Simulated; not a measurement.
# H5NSi (SMILES N[SiH3]): what the fields show

```xyz
7

N    -0.2752   -1.0169    0.3146
Si    0.0952    0.6385   -0.1084
H    -0.9435   -1.5197   -0.2760
H     0.5085   -1.6360    0.5398
H     0.9391    1.2135    0.9963
H     0.8439    0.8746   -1.4053
H    -1.2068    1.3849   -0.2112
```

Method: RKS PBE/def2-SVP.

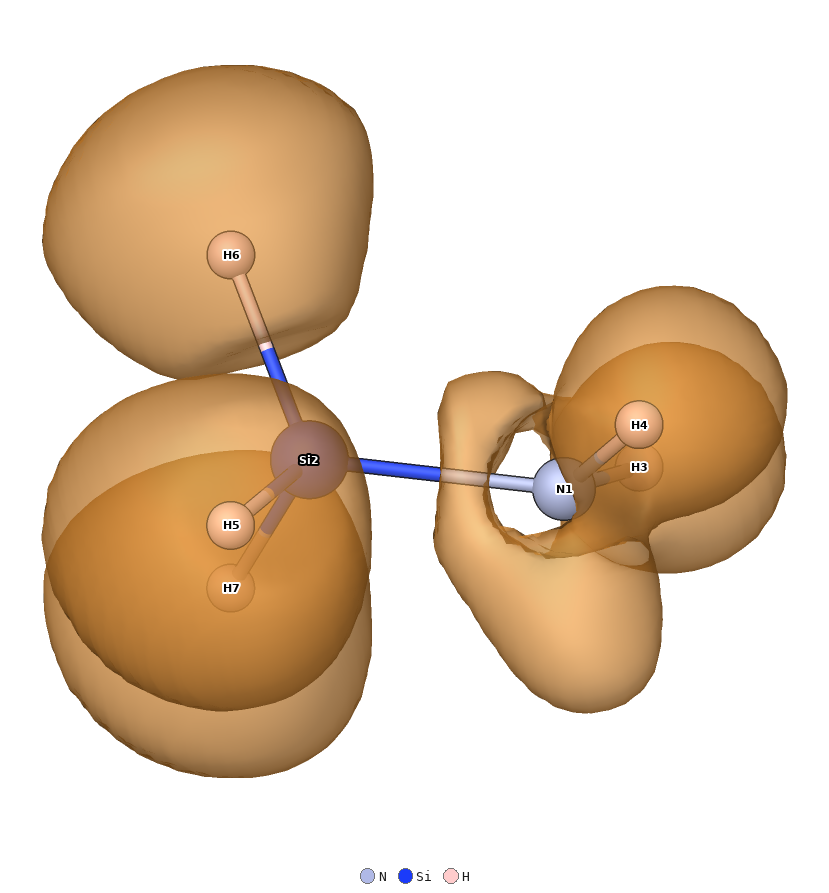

Figure 1. Isosurface of the ELF at 0.8 (orange), seen from one side. Core shells and regions of very low density are left out.

**Where are the electrons localised?**

At this value the surface marks out three regions around hydrogen nuclei and one joined region spread over several atoms (H, N), in which their bonds and any lone pairs are merged.


Si–N (1.75 Å): the ELF peaks at about 0.95 between the atoms (a polar covalent bond). N–H (1.02 Å): the ELF climbs to about 1 towards the hydrogen, as it does in any bond to H: an ordinary covalent bond to hydrogen.

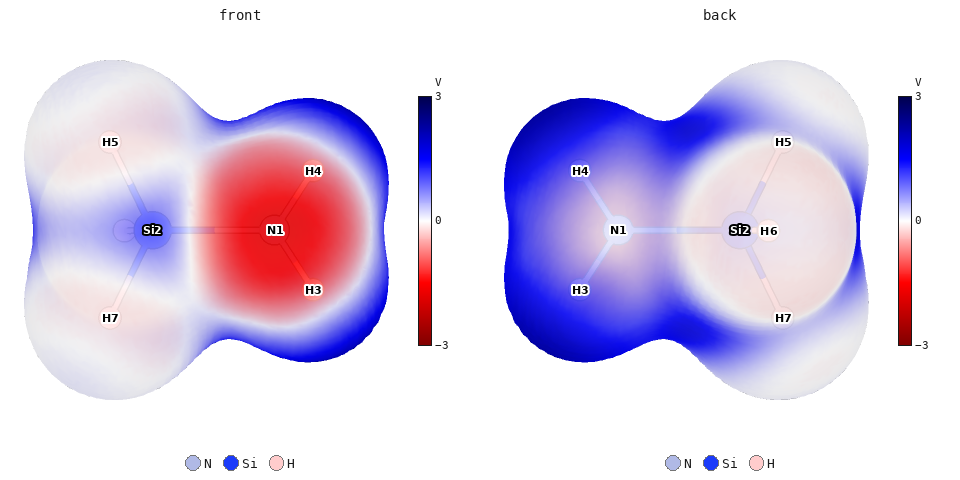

Figure 2. The electrostatic potential painted on the density surface at 0.004 e/bohr³, seen from the front and from behind; the colour scale runs from red (negative) to blue (positive).

**Describe the electrostatic potential map.**

The most negative region (about −1.7 V) lies over N1, the most positive (about +2.2 V) over H3 and H4. N1 is a likely acceptor of a hydrogen bond.

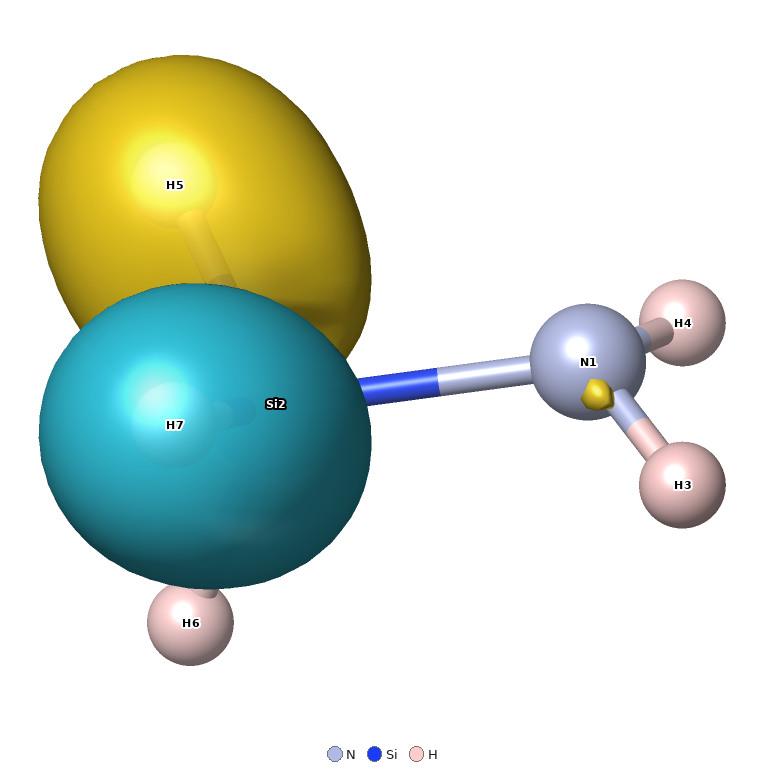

Figure 3. The HOMO−1 at ±0.2 Å⁻³ᐟ² (yellow and cyan are the two phases), seen at an oblique angle.

**What is the character of this orbital?**

It lies mainly on Si2 (about 40 %), H5 (about 25 %) and H7 (about 25 %). Its energy is −8.00 eV.

Timing: the PBE/def2-SVP relaxation behind this (7 atoms in its input) took 15 s of wall time on one thread (processor not recorded). The command was `dft run input.yaml --threads 1 --pin off --max-ram 2048MiB --backend cpu --events-out ev --progress --plain --runs-dir out`. The program was a development build.
